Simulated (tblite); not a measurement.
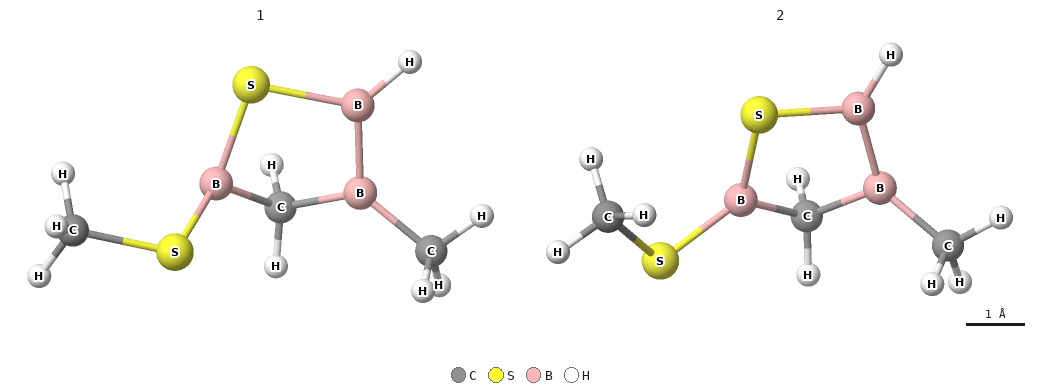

Two geometries of C$_{3}$H$_{9}$B$_{3}$S$_{2}$, drawn at one scale. One is the start of a relaxation, the other its converged end. The picture is a ball-and-stick view, seen at a tilt.

These are results of GFN2-xTB geometry optimisation, gas phase in tblite, not measurements. 

Q: Which one is relaxed?

A: Structure 2 is the relaxed one. The atom that moves furthest after the best rigid fit is an S atom (1.36 Å). Largest moves by element: S 1.36 Å, H 1.21 Å, B 0.36 Å, C 0.36 Å. Among the contacts that change: B–S 1.909 → 1.788 Å, B–S 1.871 → 1.774 Å, B–S 1.904 → 1.840 Å, B–C 1.626 → 1.582 Å. Among the angles between lasting bonds that change: S–B–H 127.8° → 115.9°, C–B–S 101.4° → 112.9°, B–B–H 127.3° → 137.1°. Groups turn about C–S by about 75°. Over 112 geometry steps the energy falls by 32.9 kcal/mol. The run took 1.6 s on 1 thread of Arm Neoverse N1, with other jobs on the host.
